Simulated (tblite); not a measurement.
# Geometry relaxation, with input and output: C6H11FSi (part 1 of 2)

C6H11FSi, SMILES C[SiH2]C1=CCC[C@H]1F, computed with GFN2-xTB geometry optimisation, gas phase (tblite 0.8.0).

It belongs to a series of runs on one base structure; here: Si replaced by C.

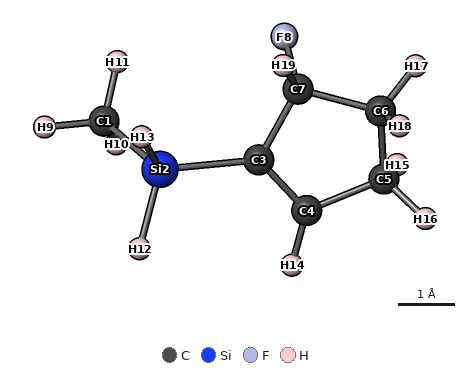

Figure 1. The starting structure (ball-and-stick view, seen at a tilt; atoms are numbered from 1 in the order of the input).

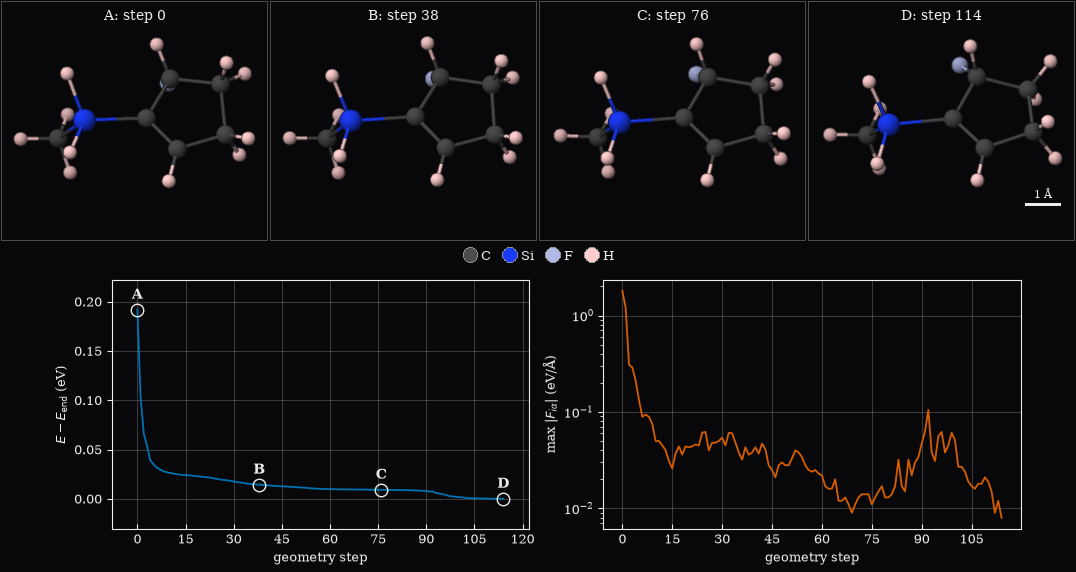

Figure 2. Frames of the relaxation (ball-and-stick view, seen at a tilt) above the curves, on which the letters mark them (steps are counted from 0).

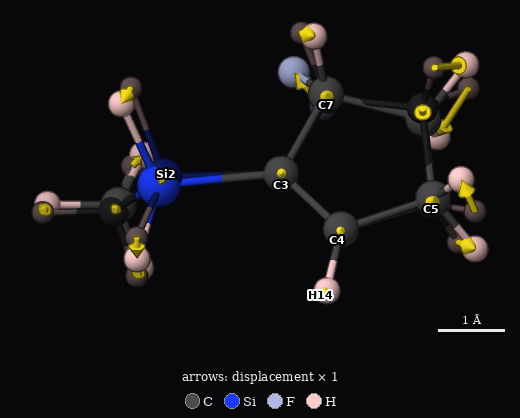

Figure 3. Start (faint) and end (solid) with the displacements as yellow arrows, at true length (ball-and-stick view, seen at a tilt). The two geometries are laid on each other by the best rigid fit. The largest moves after the best rigid fit, 1.07 Å, are those of H17 and H18. Largest moves by element: H 1.07 Å, F 0.75 Å, C 0.38 Å, Si 0.15 Å. Among the contacts that change: Si2–C3 1.803 → 1.882 Å, C1–Si2 1.864 → 1.896 Å, C3–C4 1.352 → 1.328 Å, Si2–H13 1.492 → 1.470 Å. Among the angles that change: C7–C6–H17 112.2° → 107.7°, C3–C7–H19 114.9° → 111.0°, C5–C6–H18 109.6° → 112.8°. After 114 geometry steps the energy has fallen by 0.192 eV. The largest force component goes from 1.8 to 0.008 eV/Å. (Atoms are counted from 1 in the order of the input.)

The input that produced these results follows, with the program's output.

Input:
```
{"job": {"kind": "relax", "xc": "GFN2-xTB", "basis": "xTB"}, "charge": 0, "multiplicity": 1}
C      2.832900    -0.717700     0.396700
Si     1.791700     0.645300    -0.333200
C      0.031700     0.256400    -0.292700
C     -0.758600    -0.165300    -1.305700
C     -2.161300    -0.410200    -0.829800
C     -2.205600     0.314800     0.505200
C     -0.748600     0.385700     0.975600
F     -0.489100    -0.674000     1.794500
H      3.892700    -0.461400     0.372400
H      2.689800    -1.650500    -0.152500
H      2.551100    -0.907200     1.439200
H      2.219400     0.890700    -1.721700
H      2.019800     1.898400     0.443600
H     -0.428900    -0.372500    -2.313800
H     -2.351200    -1.472700    -0.724200
H     -2.895800     0.012500    -1.520000
H     -2.848500    -0.195600     1.226600
H     -2.592800     1.325000     0.360400
H     -0.558500     1.307600     1.543500
```

The first line tells a small driver script what to run in tblite; the rest is the geometry in Å.

Launch command:
```bash
OMP_NUM_THREADS=1 python <driver script> task.json out
```

What the program printed:
```
step      E/eV     max force
  0    -677.28834    2.237
  1    -677.37720    1.657
  2    -677.41409    0.359
  3    -677.42646    0.320
  4    -677.44096    0.216
  5    -677.44498    0.151
  6    -677.44836    0.124
  7    -677.45026    0.115
  8    -677.45204    0.107
  9    -677.45307    0.087
 10    -677.45376    0.063
 11    -677.45434    0.066
 12    -677.45498    0.061
 13    -677.45552    0.051
 14    -677.45585    0.037
 15    -677.45608    0.031
 16    -677.45632    0.038
 17    -677.45661    0.045
 18    -677.45694    0.038
 19    -677.45728    0.045
 20    -677.45764    0.047
 21    -677.45801    0.047
 22    -677.45840    0.049
 23    -677.45887    0.051
 24    -677.45944    0.062
 25    -677.46005    0.062
 26    -677.46059    0.048
 27    -677.46102    0.053
 28    -677.46143    0.053
 29    -677.46192    0.052
 30    -677.46247    0.058
 31    -677.46300    0.052
 32    -677.46352    0.065
 33    -677.46404    0.064
 34    -677.46456    0.058
 35    -677.46499    0.053
 36    -677.46529    0.034
 37    -677.46553    0.044
 38    -677.46578    0.040
 39    -677.46604    0.041
 40    -677.46629    0.044
 41    -677.46654    0.041
 42    -677.46681    0.050
 43    -677.46708    0.043
 44    -677.46730    0.032
 45    -677.46747    0.025
 46    -677.46762    0.028
 47    -677.46780    0.033
 48    -677.46800    0.033
 49    -677.46820    0.030
 50    -677.46840    0.031
 51    -677.46861    0.042
 52    -677.46884    0.054
 53    -677.46912    0.047
 54    -677.46948    0.038
 55    -677.46966    0.037
 56    -677.46986    0.025
 57    -677.47000    0.027
 58    -677.47011    0.029
 59    -677.47021    0.027
 60    -677.47030    0.026
 61    -677.47038    0.020
 62    -677.47044    0.018
 63    -677.47048    0.019
 64    -677.47052    0.020
 65    -677.47056    0.013
 66    -677.47060    0.014
 67    -677.47064    0.015
 68    -677.47067    0.012
 69    -677.47070    0.012
 70    -677.47073    0.013
 71    -677.47077    0.018
 72    -677.47081    0.018
 73    -677.47085    0.014
 74    -677.47088    0.015
 75    -677.47091    0.012
 76    -677.47095    0.015
 77    -677.47100    0.016
 78    -677.47105    0.017
 79    -677.47110    0.016
 80    -677.47114    0.017
 81    -677.47119    0.017
 82    -677.47125    0.019
 83    -677.47126    0.043
 84    -677.47135    0.021
 85    -677.47141    0.017
 86    -677.47161    0.036
 87    -677.47169    0.025
 88    -677.47184    0.034
 89    -677.47202    0.039
 90    -677.47228    0.053
 91    -677.47280    0.070
 92    -677.47260    0.133
 93    -677.47412    0.040
 94    -677.47467    0.044
 95    -677.47548    0.065
 96    -677.47601    0.074
 97    -677.47716    0.053
 98    -677.47771    0.053
 99    -677.47794    0.074
100    -677.47835    0.067
101    -677.47863    0.042
102    -677.47901    0.034
103    -677.47938    0.027
104    -677.47950    0.022
105    -677.47958    0.018
106    -677.47964    0.019
107    -677.47973    0.024
108    -677.47983    0.028
109    -677.47992    0.031
110    -677.47998    0.022
111    -677.48003    0.016
112    -677.48008    0.012
113    -677.48011    0.013
114    -677.48013    0.009
```

Trajectory as extended XYZ (Å, eV, eV/Å), 25 of the 115 frames kept, from step=0 to step=114:
```
19
Properties=species:S:1:pos:R:3:forces:R:3 step=0 energy=-677.28834
C     2.8329   -0.7177    0.3967    0.2930  -0.6230   0.4760
Si    1.7917    0.6453   -0.3332    1.8020   1.2780  -0.3160
C     0.0317    0.2564   -0.2927   -1.7950  -0.4760  -1.2470
C    -0.7586   -0.1653   -1.3057    0.5110   0.0840   1.1970
C    -2.1613   -0.4102   -0.8298   -0.0390   0.4040  -0.6650
C    -2.2056    0.3148    0.5052   -0.4290   0.0670   0.3280
C    -0.7486    0.3857    0.9756   -0.8770   0.4270  -0.3580
F    -0.4891   -0.6740    1.7945    0.3160  -0.4270   0.6010
H     3.8927   -0.4614    0.3724   -0.1630  -0.1030   0.0230
H     2.6898   -1.6505   -0.1525    0.1080   0.0960   0.1090
H     2.5511   -0.9072    1.4392    0.1350   0.0030  -0.2610
H     2.2194    0.8907   -1.7217   -0.0800  -0.0130   0.0230
H     2.0198    1.8984    0.4436   -0.0800  -0.2210  -0.1450
H    -0.4289   -0.3725   -2.3138   -0.0830   0.0630   0.2090
H    -2.3512   -1.4727   -0.7242   -0.0180  -0.2360  -0.0260
H    -2.8958    0.0125   -1.5200   -0.0260  -0.1730  -0.0640
H    -2.8485   -0.1956    1.2266    0.1530   0.0650   0.0350
H    -2.5928    1.3250    0.3604    0.0640  -0.0020   0.0540
H    -0.5585    1.3076    1.5435    0.2080  -0.2110   0.0290
19
Properties=species:S:1:pos:R:3:forces:R:3 step=5 energy=-677.44498
C     2.8446   -0.7318    0.4075    0.0390  -0.0030   0.0160
Si    1.8489    0.6867   -0.3453   -0.0640  -0.0120  -0.0600
C     0.0226    0.2739   -0.3097   -0.1330  -0.0430   0.0580
C    -0.7618   -0.1790   -1.2831    0.0010   0.0920   0.0010
C    -2.1787   -0.4044   -0.8471    0.0210   0.0490  -0.0180
C    -2.2369    0.3141    0.5049    0.0680   0.0070   0.1030
C    -0.7799    0.3871    0.9652    0.0890   0.0570  -0.0240
F    -0.4740   -0.6726    1.8155   -0.0160   0.0120  -0.0470
H     3.8998   -0.4796    0.3816    0.0740  -0.1130   0.0680
H     2.6993   -1.6552   -0.1474    0.0310   0.0140   0.0330
H     2.5585   -0.9141    1.4403    0.0280  -0.0100  -0.0410
H     2.2239    0.8973   -1.7457    0.0360   0.0430  -0.0410
H     2.0213    1.9092    0.4459    0.0540   0.0830  -0.0020
H    -0.4387   -0.3697   -2.2928   -0.0380  -0.0300   0.0180
H    -2.3542   -1.4758   -0.7336   -0.0800  -0.0380  -0.0460
H    -2.9102    0.0015   -1.5462    0.0320  -0.0850  -0.0720
H    -2.8517   -0.1984    1.2418   -0.0360   0.0220  -0.0120
H    -2.5989    1.3338    0.3681   -0.0700  -0.0520   0.0470
H    -0.5437    1.2863    1.5443   -0.0350   0.0060   0.0180
19
Properties=species:S:1:pos:R:3:forces:R:3 step=10 energy=-677.45376
C     2.8539   -0.7295    0.4069    0.0140  -0.0120   0.0030
Si    1.8505    0.6909   -0.3520    0.0330  -0.0350   0.0120
C     0.0191    0.2770   -0.3076    0.0000   0.0360  -0.0080
C    -0.7681   -0.1701   -1.2814    0.0450  -0.0290   0.0340
C    -2.1826   -0.4023   -0.8467   -0.0010  -0.0020  -0.0090
C    -2.2389    0.3132    0.5105   -0.0310  -0.0040  -0.0120
C    -0.7800    0.3928    0.9672   -0.0020   0.0010  -0.0150
F    -0.4725   -0.6714    1.8110   -0.0040   0.0140  -0.0080
H     3.9163   -0.5046    0.3971    0.0140  -0.0020   0.0090
H     2.7064   -1.6553   -0.1425   -0.0040   0.0030  -0.0200
H     2.5625   -0.9163    1.4367   -0.0200   0.0220   0.0010
H     2.2307    0.9074   -1.7544   -0.0010   0.0130   0.0280
H     2.0323    1.9203    0.4380    0.0240  -0.0110  -0.0500
H    -0.4469   -0.3746   -2.2882   -0.0100   0.0000  -0.0140
H    -2.3672   -1.4751   -0.7440    0.0100  -0.0060   0.0170
H    -2.9067   -0.0127   -1.5625   -0.0100   0.0460   0.0130
H    -2.8573   -0.1979    1.2445    0.0060  -0.0450   0.0150
H    -2.6148    1.3273    0.3804   -0.0320   0.0170   0.0060
H    -0.5466    1.2902    1.5509   -0.0310  -0.0080  -0.0030
19
Properties=species:S:1:pos:R:3:forces:R:3 step=14 energy=-677.45585
C     2.8605   -0.7316    0.4074   -0.0100  -0.0120   0.0060
Si    1.8561    0.6857   -0.3515   -0.0190   0.0130  -0.0110
C     0.0198    0.2840   -0.3075   -0.0100  -0.0140   0.0060
C    -0.7651   -0.1731   -1.2787   -0.0220   0.0080  -0.0090
C    -2.1826   -0.4018   -0.8471    0.0000   0.0120   0.0040
C    -2.2440    0.3121    0.5108    0.0150  -0.0040   0.0110
C    -0.7834    0.3967    0.9660   -0.0060   0.0090  -0.0080
F    -0.4731   -0.6694    1.8068   -0.0040   0.0180  -0.0010
H     3.9247   -0.5136    0.4046   -0.0120   0.0110  -0.0020
H     2.7082   -1.6547   -0.1451    0.0090  -0.0160   0.0030
H     2.5591   -0.9121    1.4353   -0.0040  -0.0150   0.0090
H     2.2329    0.9134   -1.7502    0.0100  -0.0100  -0.0310
H     2.0426    1.9208    0.4225    0.0250   0.0260   0.0090
H    -0.4512   -0.3767   -2.2888    0.0160  -0.0040   0.0230
H    -2.3698   -1.4745   -0.7440    0.0070   0.0100   0.0000
H    -2.9049   -0.0073   -1.5629    0.0090   0.0200   0.0090
H    -2.8560   -0.2072    1.2462    0.0200  -0.0210  -0.0140
H    -2.6278    1.3254    0.3867   -0.0120  -0.0280   0.0020
H    -0.5558    1.2930    1.5533   -0.0150  -0.0030  -0.0060
19
Properties=species:S:1:pos:R:3:forces:R:3 step=19 energy=-677.45728
C     2.8588   -0.7347    0.4083   -0.0130   0.0110  -0.0050
Si    1.8573    0.6870   -0.3547    0.0120  -0.0120  -0.0020
C     0.0189    0.2865   -0.3071    0.0050   0.0310   0.0130
C    -0.7667   -0.1709   -1.2776    0.0440   0.0080   0.0080
C    -2.1833   -0.3983   -0.8471    0.0140   0.0010  -0.0230
C    -2.2457    0.3083    0.5121   -0.0030  -0.0040   0.0120
C    -0.7866    0.4016    0.9647    0.0190   0.0030   0.0130
F    -0.4738   -0.6629    1.8062    0.0110   0.0040   0.0230
H     3.9231   -0.5149    0.4090   -0.0230   0.0140   0.0000
H     2.7131   -1.6597   -0.1442   -0.0070   0.0140   0.0110
H     2.5552   -0.9156    1.4363   -0.0040  -0.0070  -0.0190
H     2.2368    0.9118   -1.7561   -0.0110  -0.0250   0.0130
H     2.0596    1.9272    0.4125    0.0000  -0.0220  -0.0090
H    -0.4470   -0.3806   -2.2837    0.0040  -0.0050  -0.0180
H    -2.3698   -1.4703   -0.7452   -0.0190  -0.0140  -0.0320
H    -2.9020    0.0050   -1.5601   -0.0200  -0.0080  -0.0180
H    -2.8477   -0.2243    1.2446   -0.0090  -0.0180   0.0200
H    -2.6431    1.3156    0.3930   -0.0120   0.0100   0.0200
H    -0.5671    1.2983    1.5531    0.0140   0.0180  -0.0060
19
Properties=species:S:1:pos:R:3:forces:R:3 step=24 energy=-677.45944
C     2.8511   -0.7366    0.4087    0.0140  -0.0090   0.0070
Si    1.8602    0.6861   -0.3600   -0.0110   0.0030   0.0140
C     0.0196    0.3004   -0.3023   -0.0040  -0.0320  -0.0260
C    -0.7588   -0.1652   -1.2751   -0.0610  -0.0120  -0.0010
C    -2.1796   -0.3922   -0.8528   -0.0240  -0.0100   0.0290
C    -2.2482    0.2989    0.5176   -0.0080  -0.0140  -0.0240
C    -0.7881    0.4119    0.9680   -0.0230   0.0050  -0.0070
F    -0.4677   -0.6465    1.8155    0.0300   0.0350   0.0030
H     3.9124   -0.5082    0.4155    0.0270  -0.0030   0.0090
H     2.7159   -1.6634   -0.1415   -0.0150  -0.0010  -0.0370
H     2.5444   -0.9241    1.4333   -0.0240   0.0190   0.0260
H     2.2382    0.8952   -1.7631   -0.0120  -0.0220  -0.0070
H     2.0864    1.9284    0.3950   -0.0120  -0.0050   0.0030
H    -0.4362   -0.3862   -2.2792    0.0060   0.0320   0.0260
H    -2.3763   -1.4651   -0.7655    0.0220   0.0200  -0.0270
H    -2.9004    0.0192   -1.5620    0.0520   0.0010   0.0040
H    -2.8356   -0.2572    1.2469    0.0180   0.0100  -0.0180
H    -2.6702    1.2992    0.4145    0.0170  -0.0250   0.0210
H    -0.5769    1.3146    1.5504    0.0080   0.0090   0.0060
19
Properties=species:S:1:pos:R:3:forces:R:3 step=28 energy=-677.46143
C     2.8464   -0.7408    0.4113   -0.0090   0.0160  -0.0020
Si    1.8603    0.6826   -0.3630    0.0060   0.0000  -0.0080
C     0.0174    0.3090   -0.3003    0.0070  -0.0070   0.0180
C    -0.7590   -0.1613   -1.2717    0.0270   0.0130   0.0000
C    -2.1791   -0.3873   -0.8553    0.0040   0.0000  -0.0220
C    -2.2508    0.2865    0.5221    0.0090  -0.0030   0.0210
C    -0.7912    0.4246    0.9690    0.0240  -0.0090   0.0020
F    -0.4537   -0.6204    1.8262    0.0230   0.0020   0.0160
H     3.9069   -0.5037    0.4254   -0.0090  -0.0480   0.0210
H     2.7152   -1.6647   -0.1466    0.0120   0.0230   0.0120
H     2.5279   -0.9275    1.4336    0.0120   0.0010  -0.0170
H     2.2356    0.8719   -1.7704   -0.0190  -0.0160   0.0000
H     2.1104    1.9283    0.3773   -0.0300   0.0040   0.0090
H    -0.4252   -0.3840   -2.2707   -0.0190   0.0150  -0.0210
H    -2.3793   -1.4595   -0.7926   -0.0010  -0.0310   0.0210
H    -2.8892    0.0359   -1.5654   -0.0140   0.0400  -0.0160
H    -2.8203   -0.2909    1.2470   -0.0020  -0.0210   0.0160
H    -2.6953    1.2778    0.4416    0.0010   0.0060  -0.0170
H    -0.5867    1.3328    1.5466   -0.0220   0.0130  -0.0330
19
Properties=species:S:1:pos:R:3:forces:R:3 step=33 energy=-677.46404
C     2.8403   -0.7406    0.4145    0.0180  -0.0130   0.0050
Si    1.8611    0.6808   -0.3673    0.0230   0.0130   0.0100
C     0.0185    0.3137   -0.2950    0.0180   0.0000  -0.0370
C    -0.7545   -0.1541   -1.2696   -0.0170  -0.0040  -0.0140
C    -2.1769   -0.3821   -0.8618    0.0070   0.0030   0.0280
C    -2.2500    0.2684    0.5302   -0.0050  -0.0170  -0.0290
C    -0.7896    0.4337    0.9713   -0.0140  -0.0050  -0.0020
F    -0.4267   -0.5867    1.8471   -0.0160   0.0110   0.0160
H     3.9018   -0.5158    0.4452    0.0260   0.0130   0.0060
H     2.7154   -1.6593   -0.1510   -0.0170  -0.0310   0.0050
H     2.5107   -0.9309    1.4313   -0.0180  -0.0170   0.0160
H     2.2233    0.8370   -1.7812   -0.0020   0.0150  -0.0110
H     2.1193    1.9299    0.3637   -0.0250   0.0130  -0.0090
H    -0.4207   -0.3709   -2.2699   -0.0030   0.0100  -0.0150
H    -2.3820   -1.4566   -0.8180   -0.0130   0.0600  -0.0120
H    -2.8771    0.0661   -1.5703    0.0070  -0.0330   0.0540
H    -2.8015   -0.3334    1.2510    0.0180   0.0040  -0.0170
H    -2.7174    1.2515    0.4661    0.0110  -0.0320   0.0070
H    -0.6039    1.3586    1.5277    0.0020   0.0110  -0.0030
19
Properties=species:S:1:pos:R:3:forces:R:3 step=38 energy=-677.46578
C     2.8373   -0.7464    0.4199   -0.0080  -0.0050   0.0070
Si    1.8686    0.6790   -0.3717   -0.0200  -0.0180  -0.0060
C     0.0225    0.3214   -0.2953   -0.0140  -0.0060   0.0220
C    -0.7502   -0.1461   -1.2704    0.0110   0.0020  -0.0020
C    -2.1722   -0.3740   -0.8647    0.0010   0.0010  -0.0240
C    -2.2480    0.2479    0.5365    0.0220   0.0100   0.0160
C    -0.7892    0.4463    0.9709    0.0130   0.0090  -0.0100
F    -0.4091   -0.5479    1.8689   -0.0020   0.0130  -0.0030
H     3.8996   -0.5231    0.4669   -0.0140  -0.0100   0.0050
H     2.7142   -1.6635   -0.1504    0.0090   0.0000   0.0130
H     2.4892   -0.9408    1.4307    0.0080  -0.0010   0.0000
H     2.2148    0.8103   -1.7932    0.0160   0.0240   0.0110
H     2.1315    1.9376    0.3406   -0.0120   0.0050  -0.0070
H    -0.4155   -0.3599   -2.2714   -0.0090   0.0070  -0.0020
H    -2.3904   -1.4439   -0.8469    0.0010  -0.0360  -0.0040
H    -2.8682    0.0928   -1.5619   -0.0350   0.0120  -0.0140
H    -2.7752   -0.3827    1.2499    0.0160  -0.0100   0.0060
H    -2.7458    1.2157    0.4961   -0.0040   0.0110   0.0110
H    -0.6236    1.3866    1.5093    0.0230  -0.0090  -0.0170
19
Properties=species:S:1:pos:R:3:forces:R:3 step=43 energy=-677.46708
C     2.8331   -0.7514    0.4261   -0.0060   0.0030   0.0000
Si    1.8688    0.6738   -0.3737    0.0130   0.0050   0.0030
C     0.0238    0.3183   -0.2967    0.0060  -0.0050  -0.0320
C    -0.7505   -0.1410   -1.2743   -0.0250   0.0020  -0.0100
C    -2.1729   -0.3706   -0.8702   -0.0180   0.0100   0.0280
C    -2.2423    0.2378    0.5400   -0.0270  -0.0060   0.0000
C    -0.7844    0.4535    0.9678   -0.0080  -0.0140   0.0040
F    -0.3982   -0.5208    1.8840    0.0170  -0.0120  -0.0030
H     3.8954   -0.5313    0.4818   -0.0050   0.0090  -0.0020
H     2.7148   -1.6690   -0.1442   -0.0010  -0.0030  -0.0020
H     2.4788   -0.9475    1.4340   -0.0070   0.0100   0.0110
H     2.2159    0.8077   -1.7947    0.0210   0.0060   0.0080
H     2.1224    1.9425    0.3261    0.0000  -0.0210   0.0020
H    -0.4172   -0.3467   -2.2771    0.0020  -0.0080  -0.0090
H    -2.3932   -1.4426   -0.8658    0.0120   0.0410   0.0060
H    -2.8752    0.1069   -1.5562    0.0240  -0.0120   0.0000
H    -2.7507   -0.4114    1.2504    0.0030  -0.0010   0.0100
H    -2.7571    1.1978    0.5170   -0.0050  -0.0140   0.0020
H    -0.6208    1.4031    1.4898    0.0040   0.0110  -0.0160
```

Timing: the GFN2-xTB geometry optimisation behind this (19 atoms in its input) took 1.3 s (wall time) on one thread of Intel Xeon at 2.7 GHz, with a peak memory of 0.18 GiB. The host was shared with other jobs.
